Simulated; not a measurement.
# Nb(100) / 4 layers CaO / Nb(100) under bias, part 2 of 2

How much leaks through the barrier in Nb(100) / 4 layers CaO / Nb(100)?

unnamed code; plane-wave DFT, PBE+D3(BJ), PAW files; relaxation of a short slab with its lowest layers held; PAW set soft_1 (the session's first sound run).

So far. Step 2 (Relaxation of a short slab): The largest force component on a free atom ends at 0.030 eV/Å, under the tolerance of 0.03, after 8 steps.

## (3) The bias sweep

This step: plane-wave DFT, PBE, PAW files; density and current solved under bias between two reservoirs (Landauer), middle relaxed in a short slab, bulk layers laid on; PAW set soft_1.

System of this step: Nb(100) / 4 layers CaO / Nb(100). The cell holds 37 atoms: 29 Nb, 4 O and 4 Ca. Cell: a = 3.306 Å, b = 3.306 Å, c = 69.987 Å, α = 90.0°, β = 90.0°, γ = 90.0°. It derives from CaO and Nb. Regions: left lead, 15 atoms (15 Nb); barrier, 8 atoms (4 O and 4 Ca); right lead, 14 atoms (14 Nb). Vacuum lies along c.

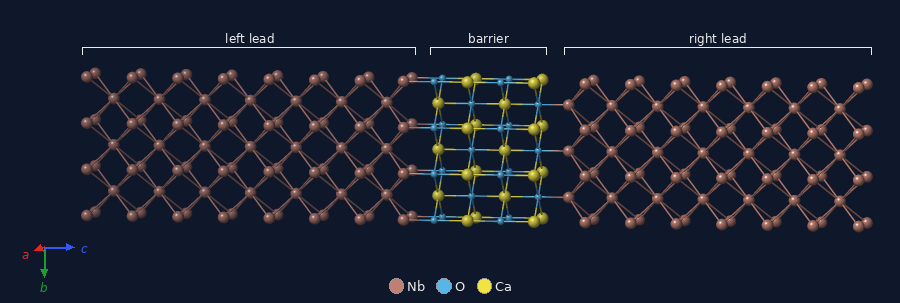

The cell of this step (niobium pink, oxygen blue, calcium yellow). 1×3×1 cells are drawn. Some periodic images of atoms are drawn too.

The input, input.yaml:

```yaml
crystal:
  lattice:
    - [3.3063, 0.0, 0.0]
    - [0.0, 3.3063, 0.0]
    - [0.0, 0.0, 69.986881348]
  atoms:
    - { symbol: Nb, position: [0.0, 0.0, 0.1000187444] }
    - { symbol: Nb, position: [0.5, 0.5, 0.1236395998] }
    - { symbol: Nb, position: [0.0, 0.0, 0.1472604551] }
    - { symbol: Nb, position: [0.5, 0.5, 0.1708813105] }
    - { symbol: Nb, position: [0.0, 0.0, 0.1945021658] }
    - { symbol: Nb, position: [0.5, 0.5, 0.2181230211] }
    - { symbol: Nb, position: [0.0, 0.0, 0.2417438765] }
    - { symbol: Nb, position: [0.5, 0.5, 0.2653647318] }
    - { symbol: Nb, position: [0.0, 0.0, 0.2889855872] }
    - { symbol: Nb, position: [0.5, 0.5, 0.3126064425] }
    - { symbol: Nb, position: [0.0, 0.0, 0.3362272978] }
    - { symbol: Nb, position: [0.5, 0.5, 0.3598481532] }
    - { symbol: Nb, position: [0.0, 0.0, 0.3834690085] }
    - { symbol: Nb, position: [0.5, 0.5, 0.4066206855] }
    - { symbol: Nb, position: [0.0, 0.0, 0.4282702136] }
    - { symbol: O, position: [0.0, 0.0, 0.4599413389] }
    - { symbol: Ca, position: [0.5, 0.5, 0.45999171] }
    - { symbol: O, position: [0.5, 0.5, 0.4945792713] }
    - { symbol: Ca, position: [0.0, 0.0, 0.4945333305] }
    - { symbol: O, position: [0.0, 0.0, 0.5289818242] }
    - { symbol: Ca, position: [0.5, 0.5, 0.5289777793] }
    - { symbol: O, position: [0.5, 0.5, 0.5636381853] }
    - { symbol: Ca, position: [0.0, 0.0, 0.5635231897] }
    - { symbol: Nb, position: [0.5, 0.5, 0.5952090783] }
    - { symbol: Nb, position: [0.0, 0.0, 0.6165309915] }
    - { symbol: Nb, position: [0.5, 0.5, 0.6401518468] }
    - { symbol: Nb, position: [0.0, 0.0, 0.6637727022] }
    - { symbol: Nb, position: [0.5, 0.5, 0.6873935575] }
    - { symbol: Nb, position: [0.0, 0.0, 0.7110144128] }
    - { symbol: Nb, position: [0.5, 0.5, 0.7346352682] }
    - { symbol: Nb, position: [0.0, 0.0, 0.7582561235] }
    - { symbol: Nb, position: [0.5, 0.5, 0.7818769789] }
    - { symbol: Nb, position: [0.0, 0.0, 0.8054978342] }
    - { symbol: Nb, position: [0.5, 0.5, 0.8291186895] }
    - { symbol: Nb, position: [0.0, 0.0, 0.8527395449] }
    - { symbol: Nb, position: [0.5, 0.5, 0.8763604002] }
    - { symbol: Nb, position: [0.0, 0.0, 0.8999812556] }
kpoints:
  mp_grid: { grid: [6, 6, 1] }
hamiltonian:
  xc: pbe
  pseudopotentials: { kind: paw, paw: { folder: soft_1 } }
scf:
  occupations: { method: fermi_dirac, width: 0.1 }
  max_iter: 80
output:
  current_voltage:
    leads: [[5, 7], [30, 32]]
    bias: [0.25, 0.5, 1.0]
    kmesh: [16, 16]
    de: 0.036
    electrode_ends: [14, 23]
  write_potential: true
  write_density: true
  volumetric_format: npy
  elf: true
```

Launch:

```console
$ dft run input.yaml --threads 4 --pin off --max-ram 15360MiB --backend cpu --events-out ev --progress --plain --runs-dir out
```

Numbers of over 12 decimals in the logs are rounded to 6 here.

The program printed:

```text
[...]
Crystal: 37 atoms, lattice volume = 765.070 Å³
Basis set: ecut = 420 eV, 15097 PW (Γ)
Bands: 265, of which v1, the nominal top of the filled ones, is band 221 counted from 1 (220 counted from 0)
Symmetry: 8 space group operations
[...]
k-points: 10 of 36
[...]
SCF iter   1: F=—  HF=-141590.217012 eV  |F-HF|=—  |Δ(HF+E_count)|=         —  Δρ=9.05e-2  dr2=9.91e2  ethr=3.10e-3  ⟨swp⟩=14.3  Hψ=15951  notcnv=0  defer=2
[...]
SCF iter  15: F=-141563.038327 eV  HF=-141563.038327 eV  |F-HF|=5.49e-8  |Δ(HF+E_count)|=   7.71e-9  Δρ=2.15e-6  dr2=7.19e-8  ethr=2.27e-11  ⟨swp⟩=18.9  Hψ=10092  notcnv=0
SCF 1 converged in 15 iterations: F = -141563.038327 eV  dr2 = 7.19e-8
[...]
bias +0 V, iteration  1: dr2 2.70e-1 eV, mean Fermi level 13.2048 eV
bias +0 V, iteration  2: dr2 3.10e-3 eV, mean Fermi level 13.2034 eV
bias +0 V, iteration  3: dr2 4.64e-4 eV, mean Fermi level 13.2043 eV
bias +0 V, iteration  4: dr2 1.13e-4 eV, mean Fermi level 13.2043 eV
bias +0 V, iteration  5: dr2 6.80e-6 eV, mean Fermi level 13.2043 eV
bias +0 V, iteration  6: dr2 1.40e-6 eV, mean Fermi level 13.2044 eV
bias +0 V, iteration  7: dr2 1.73e-7 eV, mean Fermi level 13.2044 eV
bias +0 V, iteration  8: dr2 5.48e-9 eV, mean Fermi level 13.2045 eV
bias +0.25 V, iteration  1: dr2 4.27e2 eV, mean Fermi level 13.2019 eV
bias +0.25 V, iteration  2: dr2 5.62e1 eV, mean Fermi level 13.1985 eV
bias +0.25 V, iteration  3: dr2 1.02e0 eV, mean Fermi level 13.2029 eV
bias +0.25 V, iteration  4: dr2 3.37e-3 eV, mean Fermi level 13.2026 eV
bias +0.25 V, iteration  5: dr2 3.19e-4 eV, mean Fermi level 13.2026 eV
bias +0.25 V, iteration  6: dr2 5.44e-5 eV, mean Fermi level 13.2026 eV
bias +0.25 V, iteration  7: dr2 1.14e-5 eV, mean Fermi level 13.2026 eV
bias +0.25 V, iteration  8: dr2 1.20e-6 eV, mean Fermi level 13.2026 eV
bias +0.25 V, iteration  9: dr2 2.67e-7 eV, mean Fermi level 13.2026 eV
bias +0.25 V, iteration 10: dr2 1.67e-7 eV, mean Fermi level 13.2026 eV
bias +0.25 V, iteration 11: dr2 4.35e-8 eV, mean Fermi level 13.2026 eV
bias +0.5 V, iteration  1: dr2 9.86e-3 eV, mean Fermi level 13.2006 eV
bias +0.5 V, iteration  2: dr2 1.33e-3 eV, mean Fermi level 13.1996 eV
bias +0.5 V, iteration  3: dr2 4.64e-4 eV, mean Fermi level 13.1992 eV
bias +0.5 V, iteration  4: dr2 4.84e-5 eV, mean Fermi level 13.1989 eV
bias +0.5 V, iteration  5: dr2 6.63e-6 eV, mean Fermi level 13.1988 eV
bias +0.5 V, iteration  6: dr2 4.49e-7 eV, mean Fermi level 13.1988 eV
bias +0.5 V, iteration  7: dr2 7.89e-8 eV, mean Fermi level 13.1988 eV
bias +1 V, iteration  1: dr2 9.11e-2 eV, mean Fermi level 13.1921 eV
bias +1 V, iteration  2: dr2 1.12e-2 eV, mean Fermi level 13.1890 eV
bias +1 V, iteration  3: dr2 3.94e-4 eV, mean Fermi level 13.1875 eV
bias +1 V, iteration  4: dr2 1.88e-4 eV, mean Fermi level 13.1868 eV
bias +1 V, iteration  5: dr2 5.76e-5 eV, mean Fermi level 13.1868 eV
bias +1 V, iteration  6: dr2 3.91e-6 eV, mean Fermi level 13.1868 eV
bias +1 V, iteration  7: dr2 1.85e-6 eV, mean Fermi level 13.1867 eV
bias +1 V, iteration  8: dr2 2.55e-7 eV, mean Fermi level 13.1867 eV
bias +1 V, iteration  9: dr2 2.04e-8 eV, mean Fermi level 13.1867 eV
transmission: 250 of 2430 steps passed
transmission: 486 of 2430 steps passed
[...]
transmission: 2430 of 2430 steps passed
[...]
SCF converged after 15 iterations
Free energy (F): -141563.038327 eV
[...]
Internal energy: -141561.730753 eV  (E = F + TS)
E sigma→0 (E₀):  -141562.384540 eV
Entropy (-TS):   -1.307575 eV (-35.340 meV/atom)
Fermi energy:    13.199443 eV
[...]
--- Band table (eV; the first three rows and the last of 10) ---
  k-point 0: bands = [... 217 lower, 13.5453, 13.5765, 13.5765, 13.5863, 13.5942, 13.6376, 13.6376, 13.7085, ... 40 higher]
  k-point 1: bands = [... 217 lower, 13.3012, 13.3197, 13.3272, 13.4299, 13.4368, 13.5038, 13.6376, 13.6504, ... 40 higher]
  k-point 2: bands = [... 217 lower, 13.3731, 13.3811, 13.4255, 13.4323, 13.4560, 13.5241, 13.5334, 13.5479, ... 40 higher]
  k-point 9: bands = [... 217 lower, 13.2848, 13.2848, 13.6258, 13.6258, 13.7822, 13.7822, 14.0853, 14.0853, ... 40 higher]
--- Current–voltage curve ---
  leads      : [5, 7] from 7.00 to 26.84 and [30, 32] from 43.15 to 62.99 Å, reservoirs outside 19.62 and 50.36
  electrodes : end at 29.97 and 41.66 Å
  density    : 422 bands, filled at a thermal energy of 1.000e-1 eV; current at 300 K
  bias (V)   current (A)   every other point   every other energy   edges, levels   drop (V)   electrons moved   misfit (meV)   iterations
        +0      0.0000e0            0.0000e0             0.0000e0        0.0000e0     +0.000            0.00e0           33.7   8
     +0.25     2.5930e-7           2.0113e-7            2.5971e-7       6.1152e-9     +0.249           2.89e-3           33.8   11
      +0.5     4.4506e-7           3.7419e-7            4.4521e-7      5.1727e-10     +0.498           5.95e-3           34.3   7
        +1     9.8410e-7           7.8805e-7            9.8403e-7       9.9719e-9     +0.995           1.16e-2           35.5   9
  At 0 V the conductance is 2.2629e-6 S, 2.0700e13 S/m².
```

Run time: 45 min. Hardware: 4 threads of Arm Neoverse V1, shared host; peak memory 7.7 GiB; 2.8 h of CPU time.

The column dr2 measures how far the density is from self-consistency, as an energy; F and HF (Harris–Foulkes) agree once it is small.

This run has no spin polarisation although its electron count is odd.

Numbers from this step:

* free energy: -141563.0383 eV
* energy at zero smearing: -141562.3845 eV
* Fermi energy: 13.20 eV
* conductance at 0 V: 2.07e13 S/m²
* conductance at 0 V per cell: 0.02921 G₀
* current at 0.25 V: 2.59e-7 A
* voltage drop at 0.25 V: 0.2487 V
* current at 0.5 V: 4.45e-7 A
* voltage drop at 0.5 V: 0.4977 V
* current at 1 V: 9.84e-7 A
* voltage drop at 1 V: 0.9950 V
* cell area: 10.93 Å²
* I/V at the lowest positive bias, per cell: 0.01339 G₀

Cell area 10.932 Å². The current through one cell, I by bias:

```csv
bias (V),"current through one cell, I (μA)"
0.000,0
0.250,0.259
0.500,0.445
1.000,0.984
```

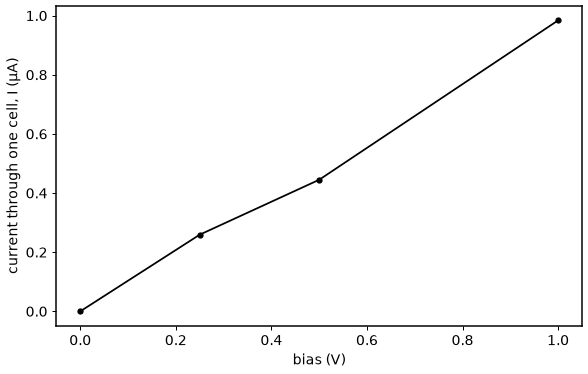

Current through one cell, I, plotted against bias.

Curves for up to five of the biases; the window between the two Fermi levels is ±V/2. The transmission per spin, zone mean by energy, zero at the mean Fermi level; read off at these points:

```csv
energy (eV),0 V,0.25 V,0.5 V,1 V
-0.60,-,-,-,0.00168
-0.40,-,-,0.00308,0.00200
-0.20,0.00539,0.00552,0.00708,0.00627
0.00,0.0226,0.0139,0.0105,0.00834
0.14,0.0809,0.0198,0.0140,0.0172
0.20,0.0417,0.0298,0.0171,0.0166
0.25,0.0590,0.0295,0.0203,0.0193
0.40,-,-,0.0345,0.0264
0.60,-,-,-,0.0454
0.65,-,-,-,0.0519
```

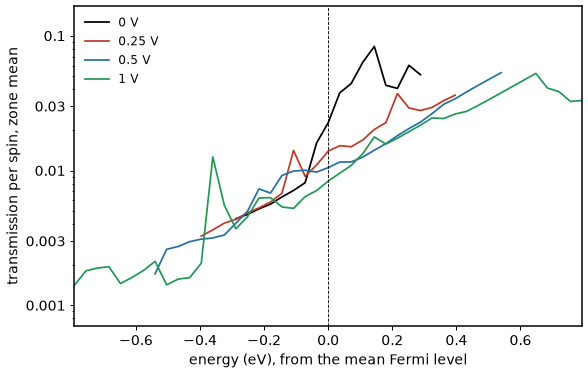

Transmission per spin, zone mean against energy.

The open channels of the leads at 0 V, zone mean by energy, zero at the Fermi level:

```csv
energy (eV),channels left,channels right
-0.288,3.29,3.29
-0.252,3.21,3.21
-0.216,3.28,3.31
-0.180,3.00,3.00
-0.144,3.06,3.06
-0.108,3.01,2.98
-0.072,2.82,2.82
-0.036,2.65,2.65
0.000,2.57,2.57
0.036,2.51,2.51
0.072,2.48,2.48
0.108,2.36,2.36
0.144,2.23,2.23
0.180,2.18,2.18
0.216,2.09,2.09
0.252,2.01,2.01
0.288,1.87,1.87
```

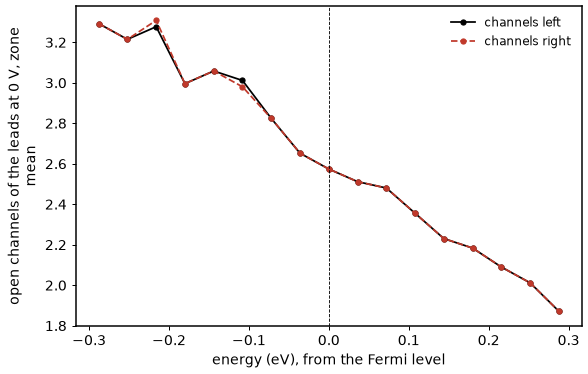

Open channels of the leads at 0 V, zone mean against energy.

Hartree potential energy less that at 0 V, planar mean against z:

```csv
z (Å),0.25 V (eV),0.5 V (eV),1 V (eV)
0,-0.00285,-0.00546,-0.0144
5,0.122,0.242,0.478
10,0.123,0.244,0.482
15,0.123,0.244,0.481
20,0.123,0.243,0.480
25,0.123,0.244,0.480
30,0.124,0.249,0.491
35,0.0193,0.0577,0.160
40,-0.116,-0.237,-0.444
45,-0.126,-0.254,-0.513
50,-0.126,-0.254,-0.515
55,-0.126,-0.255,-0.517
60,-0.127,-0.255,-0.517
65,-0.127,-0.253,-0.511
```

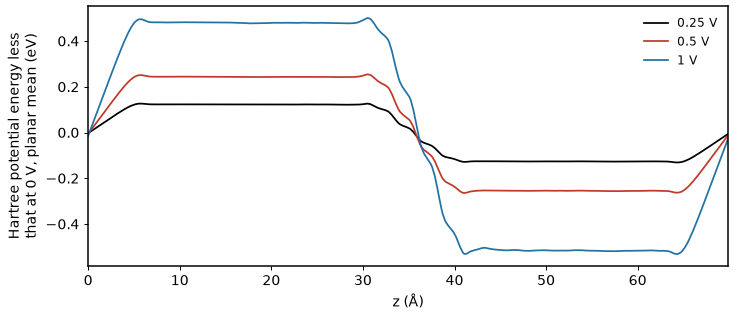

Hartree potential energy less that at 0 V, planar mean against z.

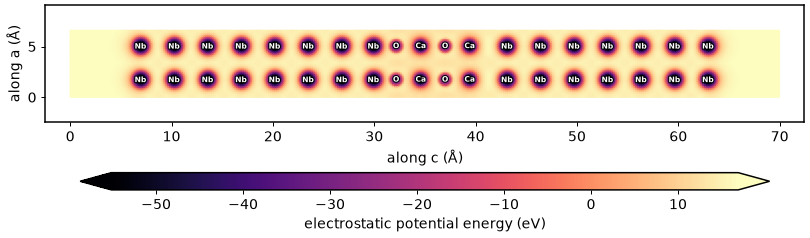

Electrostatic potential energy in the ca plane at fractional y = 0.000, with atoms of Nb and O and Ca within 0.2 Å of it. With pseudopotentials it is smooth inside the atoms' cores, unlike the true potential. The map starts off the cell's origin, so that atoms lie inside it.

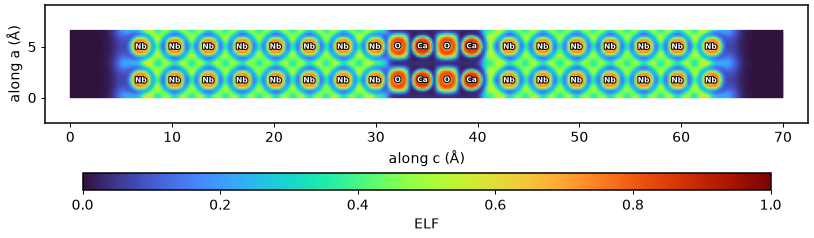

ELF in the ca plane at fractional y = 0.000, with atoms of Nb and O and Ca within 0.2 Å of it. It is the smooth field of the valence electrons, not physical close to the nuclei. The map starts off the cell's origin, so that atoms lie inside it.

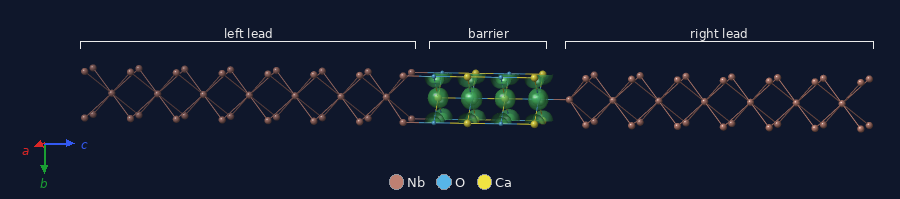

Surface of ELF = 0.79.

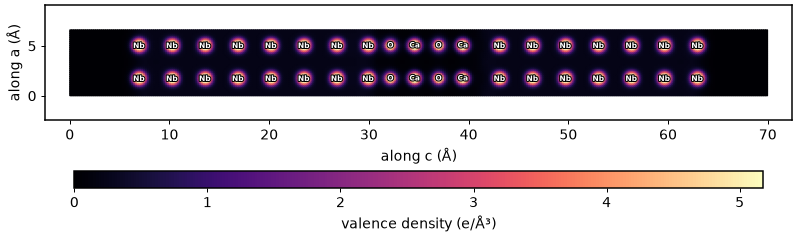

Valence density in the ca plane at fractional y = 0.000, with atoms of Nb and O and Ca within 0.2 Å of it. It is the smooth field of the valence electrons, not physical close to the nuclei. The map starts off the cell's origin, so that atoms lie inside it.

The biased cycles converged, and the potential of a lead differs from one period to the next by at most 36 meV, within some hundredths of an eV as wanted.

By hand: at 1 V the transmission averages 0.0124 per spin between −V/2 and V/2, so I ≈ G0 T V = 7.748×10⁻⁵ S × 0.0124 × 1 V = 9.6e-7 A, against 9.8e-7 A from the program's sum.

## (4) Slope of the curve

This step: plane-wave DFT, PBE, PAW files; density and current solved under bias between two reservoirs (Landauer), differences of the sweep; PAW set soft_1.

Table of dI/dV by differences by bias:

```csv
bias (V),dI/dV by differences (G0 a cell)
0.125,0.0134
0.375,0.00959
0.750,0.0139
```

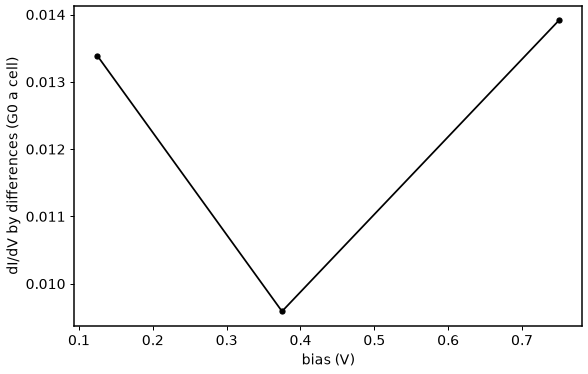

dI/dV by differences, plotted against bias.

## (5) What came out

```
conductance at 0 V        : 2.1e13 S/m²
current density at 0.25 V : 2.37e12 A/m²
current density at 0.5 V  : 4.07e12 A/m²
current density at 1 V    : 9.00e12 A/m²
voltage drop at 1 V       : 0.995 V
```

The junction passes 9.0e12 A/m² at 1 V and has a conductance of 2.1e13 S/m² at 0 V. With 0.029 G0 per surface cell the junction is in the tunnelling regime. 99.5 % of the bias falls between the cuts in the two leads at 1 V, the rest at the reservoirs. I/V changes by a factor of 0.95 from 0.25 to 1 V: the curve is uneven, with I/V off by more between them. The conductance at 0 V is 2.2 times I/V at 0.25 V: the 0 V transmission averaged over ±0.125 eV is 0.028; the step from there to 0.013 is the change of the transmission under bias. Inside the window of the last bias the transmission varies by a factor of 19, so the current hangs on where the levels lie against the Fermi energies. On every other k-point the current differs by up to 22 % (at 0.25 V), so the mesh isn't converged. A semilocal functional makes the barrier's gap too small, which is expected to leave the current too high. The CaO is strained by -2.8 % in plane.

[Logs are printed without paths, hosts, clocks, repeated set-up lines and the standing remarks that a program may print on its own settings, such as how far it seeks lower states.]

[Hosts, paths, dates, database ids (printed as entryN), source tags and the programs' standing remarks are cut or masked in the printed files.]
